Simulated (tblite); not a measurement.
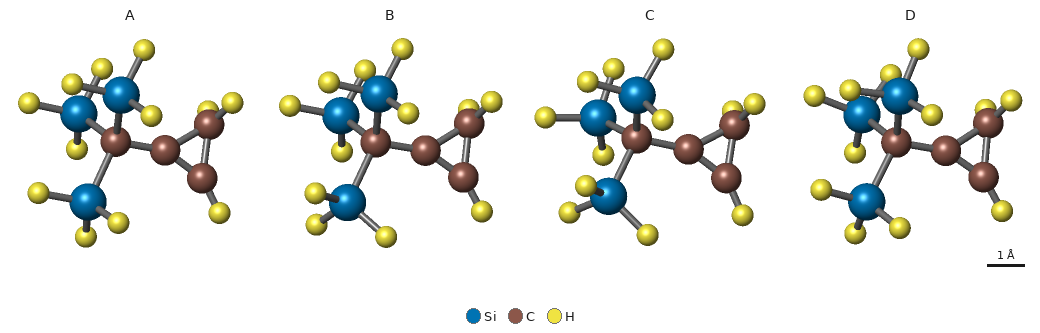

4 geometries from one relaxation of C₄H₁₂Si₃, in shuffled order. Style: ball-and-stick. Shown at a tilt.

Level of theory: tblite, GFN2-xTB geometry optimisation, gas phase. 

Put them in the order of the run, from the start to the converged end.

Answer. C, B, D, A. They are steps 0, 48, 62, 124, at +11.6 kcal/mol, +1.32 kcal/mol, +0.69 kcal/mol relative to the last. An H atom moves most after the best rigid fit: 1.20 Å. By element the largest moves are H 1.20 Å, C 0.16 Å, Si 0.16 Å. Among the contacts that change: C–Si 1.850 → 1.916 Å, C–C 1.508 → 1.455 Å, C–H 1.107 → 1.061 Å, H–Si 1.504 → 1.465 Å. Among the angles between lasting bonds that change: H–C–H 119.3° → 113.1°, Si–C–Si 105.6° → 111.7°, C–C–H 113.8° → 119.8°. Among other motions, torsion angles change about C–Si by about 50°. After 124 geometry steps the energy has fallen by 11.6 kcal/mol. The run took 1.5 s on 1 thread of Intel(R) Xeon(R) Processor @ 2.70GHz (shared host).
